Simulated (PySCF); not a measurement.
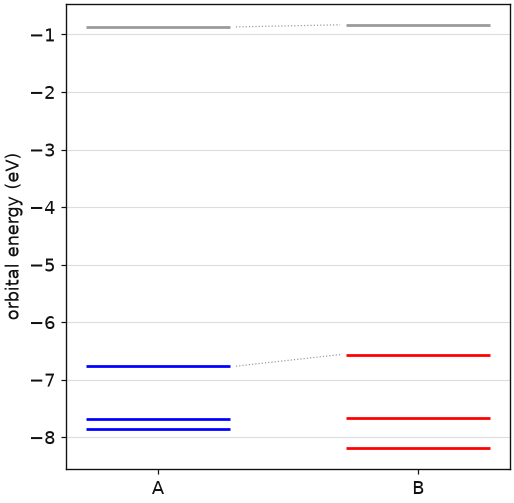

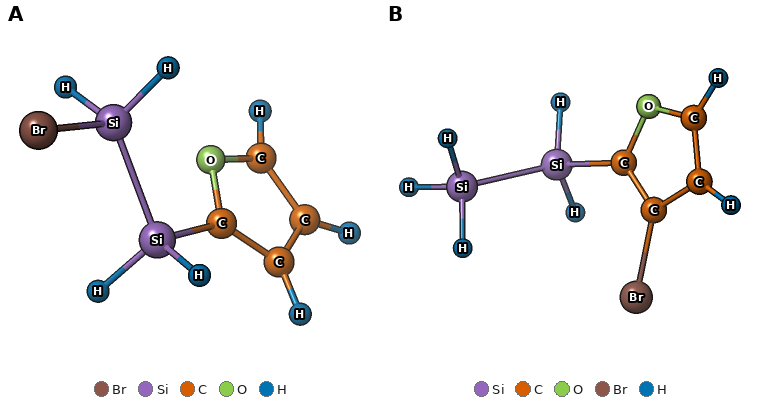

Related molecules: A is C₄H₇BrOSi₂, SMILES Br[SiH2][SiH2]c1ccco1; B is C₄H₇BrOSi₂, SMILES [SiH3][SiH2]c1occc1Br. Frontier orbital energies, B3LYP/def2-SVPD in PySCF 2.14.0, at a GFN2-xTB geometry (no frequency check); drawn are at most three filled levels and, in grey, the LUMO with any level within 0.03 eV of it; dotted lines join the HOMOs and the LUMOs.

**What does the change do to the frontier levels?**

From A to B the HOMO rises by 0.20 eV and the LUMO hardly moves, so the separation goes from 5.90 to 5.73 eV.

Limits of at least one run: one conformer of a flexible molecule; spin-orbit coupling is left out, and with Br it can shift these levels and split any degenerate set; the tight-binding geometry is rougher than a DFT one and adds to the error.

Of two timed runs behind this (TDDFT B3LYP/def2-SVPD; inputs of 15 atoms), the shorter needed 1.8 min of wall time and the longer 2.1 min, on one thread of Arm Neoverse N1. The hosts were shared, so the times are rough.
